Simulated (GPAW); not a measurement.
# Property calculation, with input and output: C2H5NO

The run: property calculation of C2H5NO, SMILES NC=CO. Method and program: RPBE/real-space grid, RKS, scalar-relativistic datasets (GPAW 26.7.0).

The geometry comes from this level: GFN2-xTB.

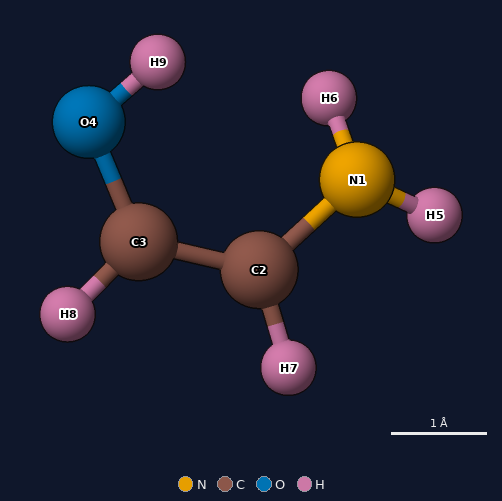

The structure as given in the input (ball-and-stick view, seen at a tilt; atoms are numbered from 1 in the order of the input). Bond lengths as drawn: C–C 1.33 Å, C–H 1.08 Å, C–N 1.41 Å, C–O 1.37 Å, H–N 1.01 Å and H–O 0.96 Å.

**Input (calc.py)**
```python
import numpy as np
from ase.io import read
from ase.units import Debye
from gpaw import GPAW

system = read('C2H5NO.xyz')
system.center(vacuum=4.5)

dft = GPAW(mode='fd', h=0.25, xc='RPBE', maxiter=100, symmetry='off', txt='-')
system.calc = dft

energy = system.get_potential_energy()
print(f'Energy: {energy:.5f} eV')
forces = system.get_forces()
print('Forces (eV/Ang)')
for symbol, f in zip(system.symbols, forces):
    print(f'{symbol:2} {f[0]:9.4f} {f[1]:9.4f} {f[2]:9.4f}')
dipole = system.get_dipole_moment() / Debye
print(f'Dipole                  {np.linalg.norm(dipole):.3f} D')
homo, lumo = dft.get_homo_lumo()
print(f'HOMO                    {homo:.3f} eV')
print(f'LUMO                    {lumo:.3f} eV')
print(f'Gap = {lumo - homo:.3f} eV')
```

**File C2H5NO.xyz**
```
9

N      0.074160     1.153500    -0.642260
C      0.271180    -0.239640    -0.595430
C      0.095810    -0.994940     0.484870
O     -0.356670    -0.560520     1.704320
H     -0.012620     1.505150    -1.583830
H     -0.701290     1.472810    -0.074430
H      0.670510    -0.684750    -1.491760
H      0.286350    -2.054340     0.479160
H     -0.327430     0.402730     1.719340
```

Run on 1 thread of AMD EPYC (Zen 3), 189 GiB of memory available, shared host.

Launch command:
```bash
python3 -u calc.py | tee calc.out
```

**What the program printed**
```
__  _  _
 | _ |_)|_||  |
 |__||  | ||/\| - 26.7.0

units:  Angstrom and eV
cores:  1
OpenMP: False

Versions:
  Python: 3.12.14
  ASE:    3.29.0
  Numpy:  2.5.5
  Scipy:  1.18.1
  Libxc:  7.0.0

Input parameters:
  mode=FD(),
  h=0.25,
  maxiter=100,
  symmetry=Symmetry(point_group=False, time_reversal=False),
  xc=XC(name='RPBE')

Diagonalizing LCAO Hamiltonian
Converting LCAO to fd mode
         .------------------------.
        /|                        |
       / |                        |
      /  |                        |
     /   |                        |
    /    |                        |
   /     |                        |
  /      |                        |
 *       |                        |
 |       |       H                |
 |       |      O                 |
 |       |       C N              |
 |       |       HCH              |
 |       |                        |
 |       |         H              |
 |       .------------------------.
 |      /                        /
 |     /                        /
 |    /                        /
 |   /                        /
 |  /                        /
 | /                        /
 |/                        /
 *------------------------*

Atoms  # Å, Bohr magnetons
|   | symbol |        x |        y |        z |    initial magnetic moments |
|---|--------|----------|----------|----------|-----------------------------|
| 0 |      N | 5.275450 | 7.707840 | 5.441570 | ( 0.0000,  0.0000,  0.0000) |
| 1 |      C | 5.472470 | 6.314700 | 5.488400 | ( 0.0000,  0.0000,  0.0000) |
| 2 |      C | 5.297100 | 5.559400 | 6.568700 | ( 0.0000,  0.0000,  0.0000) |
| 3 |      O | 4.844620 | 5.993820 | 7.788150 | ( 0.0000,  0.0000,  0.0000) |
| 4 |      H | 5.188670 | 8.059490 | 4.500000 | ( 0.0000,  0.0000,  0.0000) |
| 5 |      H | 4.500000 | 8.027150 | 6.009400 | ( 0.0000,  0.0000,  0.0000) |
| 6 |      H | 5.871800 | 5.869590 | 4.592070 | ( 0.0000,  0.0000,  0.0000) |
| 7 |      H | 5.487640 | 4.500000 | 6.562990 | ( 0.0000,  0.0000,  0.0000) |
| 8 |      H | 4.873860 | 6.957070 | 7.803170 | ( 0.0000,  0.0000,  0.0000) |

Unit cell  # Å
| periodic |         x |         y |         z |   lengths |    angles |
|----------|-----------|-----------|-----------|-----------|-----------|
|       no | 10.371800 |  0.000000 |  0.000000 | 10.371800 | 90.000000 |
|       no |  0.000000 | 12.559490 |  0.000000 | 12.559490 | 90.000000 |
|       no |  0.000000 |  0.000000 | 12.303170 | 12.303170 | 90.000000 |

Number of symmetries: 1
Symmetry operations  # r_c * U_cc + t_c -> r_c
|   | kind |            matrix            |
|---|------|------------------------------|
| 0 |  E   |  1, 0, 0,  0, 1, 0,  0, 0, 1 |

BZ-sampling:
  Number of BZ points: 1
  Number of IBZ points: 1

  Monkhorst-Pack size: [1, 1, 1]
  Monkhorst-Pack shift: [0, 0, 0]

K-points  # in reciprocal-cell coordinates
|   |                                coordinates |     weight |
|---|--------------------------------------------|------------|
| 0 | (  0.00000000,   0.00000000,   0.00000000) | 1.00000000 |

Uniform wave function grid shape: (np.int64(39), np.int64(51), np.int64(47))
Spin-components: 1 (collinear spins)
Bands:           19
Projectors:      35
Spin-degeneracy: 2
Datatype:        float64

  Storage: CPU
  Wave functions: 14_209_416 bytes (14_209_416 per core)

Parallelization:
  kpt:    1
  domain: 1
  band:   1

Density:
  Valence electrons: 24.0
  Components: 1
  Grid points: [40 52 48]
  Charge: 0.0  # |e|

Potential:
  Grid points: [40 52 48]

species:
  N:
    name:    Nitrogen
    Z:       7.0
    valence: 5
    core:    2
    charge:  0.0  # [|e|]
    file:    N.RPBE.gz
    compensation charges:
      type: gauss
      rc: 0.18  # [Å]
      lmax: 2
    cutoffs:
      filter: 1.11  # [Å]
      core: 0.96  # [Å]
    projectors
    | kind |    occ | energy [eV] | rcut [Å] |
    |------|--------|-------------|----------|
    |   2s |  2.000 |     -18.658 |    0.603 |
    |   2p |  3.000 |      -7.050 |    0.529 |
    |    s |        |       8.553 |    0.603 |
    |    p |        |      20.161 |    0.529 |
    |    d |        |       0.000 |    0.577 |

    Using partial waves for N as LCAO basis

  C:
    name:    Carbon
    Z:       6.0
    valence: 4
    core:    2
    charge:  0.0  # [|e|]
    file:    C.RPBE.gz
    compensation charges:
      type: gauss
      rc: 0.20  # [Å]
      lmax: 2
    cutoffs:
      filter: 1.14  # [Å]
      core: 1.14  # [Å]
    projectors
    | kind |    occ | energy [eV] | rcut [Å] |
    |------|--------|-------------|----------|
    |   2s |  2.000 |     -13.815 |    0.635 |
    |   2p |  2.000 |      -5.254 |    0.635 |
    |    s |        |      13.396 |    0.635 |
    |    p |        |      21.957 |    0.635 |
    |    d |        |       0.000 |    0.635 |

    Using partial waves for C as LCAO basis

  O:
    name:    Oxygen
    Z:       8.0
    valence: 6
    core:    2
    charge:  0.0  # [|e|]
    file:    O.RPBE.gz
    compensation charges:
      type: gauss
      rc: 0.21  # [Å]
      lmax: 2
    cutoffs:
      filter: 1.17  # [Å]
      core: 0.83  # [Å]
    projectors
    | kind |    occ | energy [eV] | rcut [Å] |
    |------|--------|-------------|----------|
    |   2s |  2.000 |     -24.041 |    0.688 |
    |   2p |  4.000 |      -8.984 |    0.598 |
    |    s |        |       3.170 |    0.688 |
    |    p |        |      18.228 |    0.598 |
    |    d |        |       0.000 |    0.619 |

    Using partial waves for O as LCAO basis

  H:
    name:    Hydrogen
    Z:       1.0
    valence: 1
    core:    0
    charge:  0.0  # [|e|]
    file:    H.RPBE.gz
    compensation charges:
      type: gauss
      rc: 0.15  # [Å]
      lmax: 2
    cutoffs:
      filter: 0.85  # [Å]
      core: 0.53  # [Å]
    projectors
    | kind |    occ | energy [eV] | rcut [Å] |
    |------|--------|-------------|----------|
    |   1s |  1.000 |      -6.572 |    0.476 |
    |    s |        |      20.639 |    0.476 |
    |    p |        |       0.000 |    0.476 |

    Using partial waves for H as LCAO basis

Reference energy: -5648.678981  # eV

eigensolver:
  PPCG
  Converge bands: occupied
  niter=2

density mixing:
  MSR1-Mixer
  Pratt-step length: 0.05
  Maximum mixing coefficient: 0.75
  Old densities: 10
  SVD Regularization: 0.005
  Good broyden scale: 1.0
  Trust region scale: 1.0
  Backstep threshold: 4.0
  History deletion threshold: 6.0
  Fourier metric: weight=20.0, sigma=0.015

occupation numbers:
  # Zero width

FastPoissonSolver using
    Stencil: 6*3+1=19 point O(h^6) finite-difference Laplacian
    FFT axes: []
    FST axes: [np.int64(0), np.int64(2), np.int64(1)]

xc functional:
  name: RPBE with 2 nearest neighbor stencil
interpolation: tri-quintic # 5. degree polynomial

Initialization done in: 3.704 s

convergence criteria:
- Maximum [total energy] change in last 3 cyles: 0.0005 eV / valence electron
- Maximum integral of absolute [dens]ity change: 0.0001 electrons / valence electron
- Maximum integral of absolute [eigenst]ate change: 4e-08 eV^2 / valence electron
maximum number of iterations: 100

SCF iterations
|iter     |     time |      energy | eigst |  dens |
|---------|----------|-------------|-------|-------|
|iter:   1| 00:00:06 |  -54.651666 | +1.13 |       |
|iter:   2| 00:00:09 |  -53.946995 | +0.05 | -0.65 |
|iter:   3| 00:00:11 |  -49.729541 | +0.15 | -0.69 |
|iter:   4| 00:00:13 |  -49.693009 | -0.45 | -1.24 |
|iter:   5| 00:00:15 |  -49.704118 | -1.15 | -1.60 |
|iter:   6| 00:00:18 |  -49.698708c| -1.72 | -1.91 |
|iter:   7| 00:00:20 |  -49.699445c| -2.55 | -2.41 |
|iter:   8| 00:00:23 |  -49.699601c| -3.36 | -2.75 |
|iter:   9| 00:00:26 |  -49.699620c| -4.04 | -3.22 |
|iter:  10| 00:00:28 |  -49.699623c| -4.84 | -3.77 |
|iter:  11| 00:00:30 |  -49.699624c| -5.46 | -4.38c|
|iter:  12| 00:00:33 |  -49.699624c| -6.13 | -4.70c|
|iter:  13| 00:00:36 |  -49.699624c| -6.70 | -5.08c|
|iter:  14| 00:00:38 |  -49.699624c| -7.35 | -5.49c|
|iter:  15| 00:00:40 |  -49.699624c| -7.69c| -5.96c|

Converged in 15 steps
SCF loop duration: 35.472 s (2.365 s/step)
Energy contributions relative to reference atoms: (reference = -5648.678981)

Energy contributions:
  Kinetic:          61.247337
  Coulomb:         -67.449788
  Zero:              3.094911
  External:          0.000000
  Xc:              -46.592084
  Entropy:           0.000000
  Spinorbit:         0.000000
  ----------------------------
  Free energy:     -49.699624
  Extrapolated:    -49.699624

dipole moment: (-0.137262, 0.294340, -0.305082)  # |e|*Ang

Fermi level: -2.732
Eigenvalues  # (at kpt = [0.000, 0.000, 0.000])
| band index |      eig [eV] | occ [0-2] |
|------------|---------------|-----------|
|          0 |       -26.194 |     2.000 |
|        ... |               |           |
|          4 |       -13.385 |     2.000 |
|          5 |       -12.427 |     2.000 |
|          6 |       -10.843 |     2.000 |
|          7 |        -9.988 |     2.000 |
|          8 |        -9.289 |     2.000 |
|          9 |        -8.533 |     2.000 |
|         10 |        -7.649 |     2.000 |
|         11 |        -4.469 |     2.000 |
|         12 |        -0.996 |     0.000 |
|         13 |        -0.147 |     0.000 |
|         14 |         0.245 |     0.000 |
|         15 |         0.398 |     0.000 |
|         16 |         0.749 |     0.000 |
|         17 |         1.061 |     0.000 |
|         18 |         1.259 |     0.000 |

Gap: 3.473 eV
Transition (v -> c):
  (s=0, k=0, n=11, [0.00, 0.00, 0.00]) -> (s=0, k=0, n=12, [0.00, 0.00, 0.00])
No difference between direct/indirect transitions
vacuum-level: 0.000  # V
Energy: -49.69962 eV

Forces  # eV/Ang
|        x |        y |        z |
|----------|----------|----------|
| -3.66597 | -1.19554 |  1.90015 |  # N    0
| -1.10812 | -0.19886 | -1.44247 |  # C    1
| -0.88310 | -0.65928 |  1.31668 |  # C    2
|  0.24226 |  0.20893 |  0.11778 |  # O    3
|  0.01943 |  0.02422 |  0.32977 |  # H    4
| -0.59776 |  0.21461 | -0.53979 |  # H    5
|  0.56918 | -0.24343 | -0.94296 |  # H    6
|  0.73312 | -0.12034 |  0.42021 |  # H    7
| -0.36142 |  0.14688 | -0.19915 |  # H    8

Force computation time: 0.119  # s
Forces (eV/Ang)
N    -3.6660   -1.1955    1.9002
C    -1.1081   -0.1989   -1.4425
C    -0.8831   -0.6593    1.3167
O     0.2423    0.2089    0.1178
H     0.0194    0.0242    0.3298
H    -0.5978    0.2146   -0.5398
H     0.5692   -0.2434   -0.9430
H     0.7331   -0.1203    0.4202
H    -0.3614    0.1469   -0.1992
Dipole                  2.140 D
HOMO                    -4.469 eV
LUMO                    -0.996 eV
Gap = 3.473 eV
```

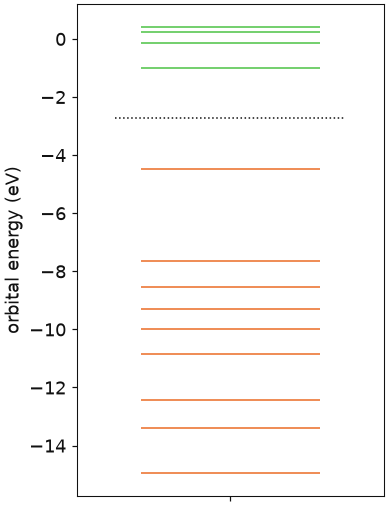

Orbital energies near the frontier; the dotted line parts filled from empty levels, and levels within 0.02 eV of each other stand side by side. Highest filled −4.47 eV, lowest empty −1.00 eV, 3.47 eV apart.

**Summary**

| quantity | value |
| --- | --- |
| outcome | converged |
| energy relative to the program's reference atoms | −49.6996 eV |
| largest force | 4.299 eV/Å |
| HOMO | −4.47 eV |
| LUMO | −1.00 eV |
| dipole moment | 2.14 D |
| wall time | 41 s |
| peak memory | 0.35 GiB |

**Notes**

On so coarse a grid the energy depends on the position of the molecule, which gives spurious forces.
